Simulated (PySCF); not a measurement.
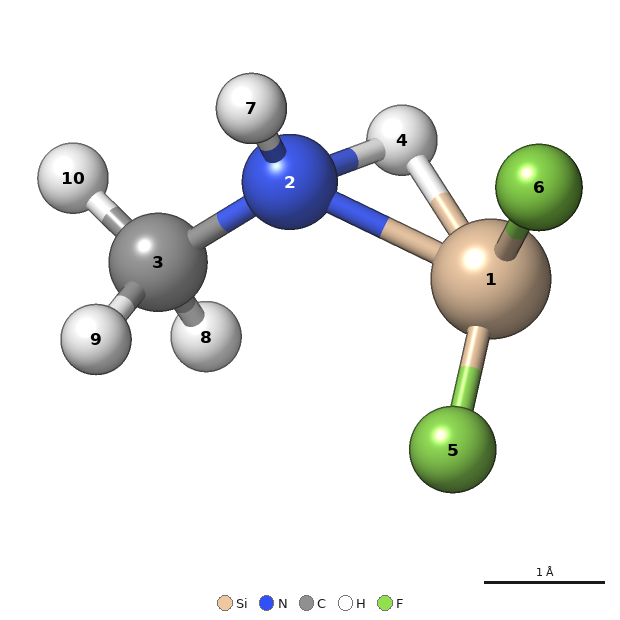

Source: calculation with PySCF.

Orthographic view with a scale bar. Geometry: start.

Reconstruct the coordinates (Å) as seen: x to the right, y up, z towards the viewer, origin at the mean of the atomic positions.

```xyz
10
CH5F2NSi
Si   1.64  -0.27   0.20
N   -0.05   0.54   0.07
C   -1.16  -0.13  -0.57
H    0.89   0.89  -0.74
F    1.32  -1.71   0.89
F    2.04   0.49   1.57
H   -0.37   1.16   0.82
H   -0.75  -0.76  -1.37
H   -1.68  -0.78   0.13
H   -1.87   0.57  -1.00
```

Cost: the PBE0-D4/def2-SVP run behind this (10 atoms in its input) took 9.4 min (wall time) on 4 threads of Intel Xeon at 2.5 GHz. The host was shared, so the time is rough.
